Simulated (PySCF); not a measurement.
## Geometry relaxation of C2HF3O2

- system: C2HF3O2, SMILES O=C(O)C(F)(F)F
- method: B3LYP-D3(BJ)/def2-SVP geometry optimisation from the GFN2-xTB point and Hessian, gas phase (PySCF 2.14.0)

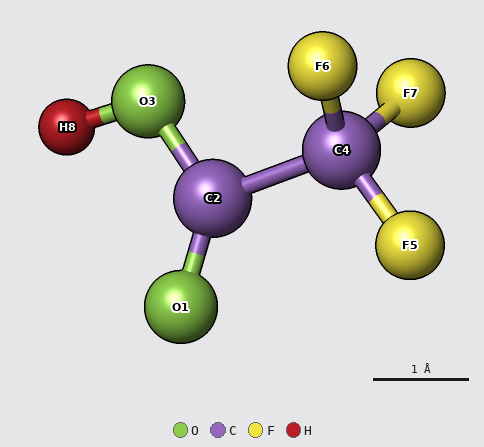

Fig. 1: The starting structure (ball-and-stick view, seen at a tilt; atoms are numbered from 1 in the order of the input). Bond lengths as drawn: C–C 1.56 Å, C–F 1.33 to 1.34 Å, C–O 1.19 to 1.32 Å and H–O 0.97 Å.

The input:
```
{"job": {"xc": "B3LYP", "basis": "def2-SVP", "kind": "refine"}, "charge": 0, "multiplicity": 1}
O      0.900083     1.459140    -0.426629
C      0.558872     0.351049    -0.156963
O      1.326008    -0.715097    -0.065225
C     -0.918319    -0.046566     0.146872
F     -1.731042     1.002066     0.065032
F     -1.033451    -0.558753     1.376227
F     -1.353374    -0.970102    -0.716117
H      2.260280    -0.512325    -0.247762
```

The first line tells a small driver script what to run in PySCF; the rest is the geometry in Å.

Launched with:
```bash
OMP_NUM_THREADS=1 python <driver script> task.json out
```

What the program printed:
```
step      E/eV     max force
  0    -14324.20298   0.9717
  1    -14324.22998   0.2252
  2    -14324.23276   0.0607
  3    -14324.23277   0.0676
  4    -14324.23301   0.0213
  5    -14324.23302   0.0244
  6    -14324.23304   0.0051
```

Trajectory as extended XYZ (Å, eV, eV/Å), 7 frames, from step=0 to step=6:
```
8
Properties=species:S:1:pos:R:3:forces:R:3 step=0 energy=-14324.20298
O     0.9001    1.4591   -0.4266    0.1520   0.5710  -0.1350
C     0.5589    0.3510   -0.1570   -0.7010   0.0170   0.1010
O     1.3260   -0.7151   -0.0652    0.3310  -0.9050   0.1250
C    -0.9183   -0.0466    0.1469   -0.3220  -0.0330   0.0560
F    -1.7310    1.0021    0.0650    0.2710   0.1610  -0.0650
F    -1.0335   -0.5588    1.3762    0.2290  -0.0090   0.1410
F    -1.3534   -0.9701   -0.7161    0.1750  -0.0680  -0.1920
H     2.2603   -0.5123   -0.2478   -0.1330   0.2660  -0.0320
8
Properties=species:S:1:pos:R:3:forces:R:3 step=1 energy=-14324.22998
O     0.8829    1.4245   -0.4945   -0.0570  -0.1980   0.0590
C     0.5384    0.3249   -0.1630    0.2050   0.0800  -0.0480
O     1.3365   -0.7371   -0.0153    0.0490   0.1680  -0.0430
C    -0.9259   -0.0544    0.1497    0.1340   0.1230  -0.0520
F    -1.6840    1.0360    0.1030   -0.0580  -0.1660   0.0370
F    -1.0145   -0.5994    1.3680   -0.0890   0.0090  -0.0760
F    -1.3708   -0.9385   -0.7524   -0.0440   0.0530   0.1050
H     2.2464   -0.4467   -0.2200   -0.1390  -0.0680   0.0180
8
Properties=species:S:1:pos:R:3:forces:R:3 step=2 energy=-14324.23276
O     0.9040    1.4465   -0.3993   -0.0010   0.0410  -0.0090
C     0.5443    0.3341   -0.1458    0.0370  -0.0480   0.0030
O     1.3233   -0.7467   -0.0730   -0.0160   0.0220  -0.0080
C    -0.9228   -0.0497    0.1487    0.0480  -0.0190   0.0000
F    -1.7052    1.0150    0.0423   -0.0390   0.0370   0.0110
F    -1.0307   -0.5443    1.3871   -0.0090  -0.0080   0.0070
F    -1.3382   -0.9808   -0.7167   -0.0340  -0.0160  -0.0110
H     2.2343   -0.4647   -0.2680    0.0130  -0.0100   0.0080
8
Properties=species:S:1:pos:R:3:forces:R:3 step=3 energy=-14324.23277
O     0.8946    1.4366   -0.4636    0.0120   0.0250  -0.0100
C     0.5449    0.3335   -0.1601   -0.0510  -0.0070   0.0160
O     1.3295   -0.7369   -0.0359   -0.0300  -0.0410   0.0140
C    -0.9216   -0.0492    0.1472   -0.0520  -0.0360   0.0240
F    -1.7028    1.0212    0.0864    0.0330   0.0340  -0.0110
F    -1.0173   -0.5807    1.3711    0.0190  -0.0010   0.0130
F    -1.3599   -0.9519   -0.7380    0.0220   0.0040  -0.0210
H     2.2417   -0.4631   -0.2317    0.0480   0.0210  -0.0240
8
Properties=species:S:1:pos:R:3:forces:R:3 step=4 energy=-14324.23301
O     0.8914    1.4337   -0.4687    0.0040  -0.0090   0.0030
C     0.5442    0.3312   -0.1585   -0.0150   0.0130   0.0010
O     1.3322   -0.7366   -0.0311    0.0100  -0.0100   0.0010
C    -0.9223   -0.0507    0.1491   -0.0180   0.0090  -0.0070
F    -1.6977    1.0246    0.0878    0.0120  -0.0050   0.0050
F    -1.0213   -0.5841    1.3714    0.0080  -0.0020   0.0020
F    -1.3606   -0.9494   -0.7406    0.0080   0.0060   0.0010
H     2.2432   -0.4594   -0.2339   -0.0090  -0.0010  -0.0060
8
Properties=species:S:1:pos:R:3:forces:R:3 step=5 energy=-14324.23302
O     0.8914    1.4322   -0.4753   -0.0070  -0.0220   0.0080
C     0.5434    0.3315   -0.1587    0.0140   0.0110  -0.0030
O     1.3319   -0.7360   -0.0257   -0.0020   0.0110  -0.0050
C    -0.9226   -0.0501    0.1493    0.0090  -0.0040   0.0010
F    -1.6978    1.0249    0.0920    0.0010   0.0000   0.0040
F    -1.0196   -0.5876    1.3701   -0.0040   0.0020  -0.0050
F    -1.3597   -0.9464   -0.7434   -0.0070   0.0070   0.0050
H     2.2420   -0.4591   -0.2328   -0.0040  -0.0040  -0.0040
8
Properties=species:S:1:pos:R:3:forces:R:3 step=6 energy=-14324.23304
O     0.8914    1.4325   -0.4724    0.0010   0.0010   0.0010
C     0.5436    0.3314   -0.1582    0.0030  -0.0030   0.0000
O     1.3321   -0.7362   -0.0272   -0.0020   0.0000  -0.0030
C    -0.9225   -0.0504    0.1492    0.0020   0.0010   0.0020
F    -1.6975    1.0248    0.0900   -0.0010   0.0030   0.0040
F    -1.0205   -0.5861    1.3706    0.0000  -0.0020   0.0000
F    -1.3597   -0.9476   -0.7423   -0.0030   0.0030  -0.0010
H     2.2421   -0.4590   -0.2343   -0.0010  -0.0030  -0.0030
```

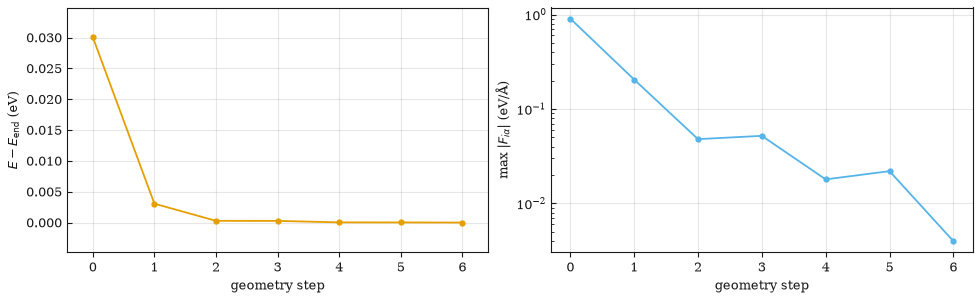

Fig. 2: Progress of the relaxation, step by step (steps are counted from 0).

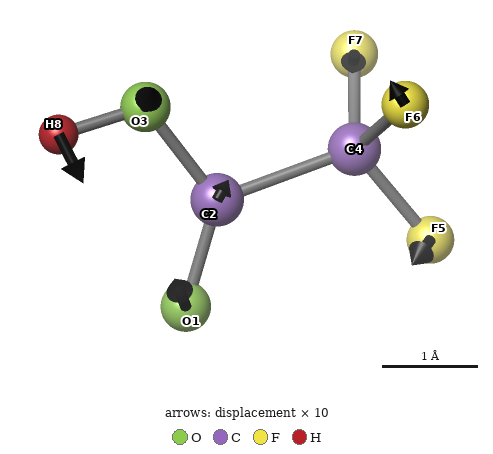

Fig. 3: The starting structure with the displacements as black arrows, magnified 10 times (ball-and-stick view, seen at a tilt). The two geometries are laid on each other by the best rigid fit. H8 moves most after the best rigid fit: 0.058 Å. By element the largest moves are H 0.058 Å, O 0.054 Å, F 0.047 Å, C 0.025 Å. Distances before and after: C2–O3 1.317 → 1.334 Å, C2–C4 1.560 → 1.546 Å, O1–C2 1.190 → 1.197 Å. Among the angles that change: C2–O3–H8 112.2° → 107.7°. Over 6 geometry steps the energy falls by 0.030 eV. Largest force component: 0.91 eV/Å at the start, 0.004 eV/Å at the end. (Atoms are counted from 1 in the order of the input.)

Summary:

```tsv
quantity	value
outcome	converged
total energy	−526.405859 hartree
hardware	1 CPU thread, shared host
wall time	34 s
peak memory	0.53 GiB
```

Hardware used: one thread of Intel Xeon Platinum 8488C. The machine was shared with other jobs.
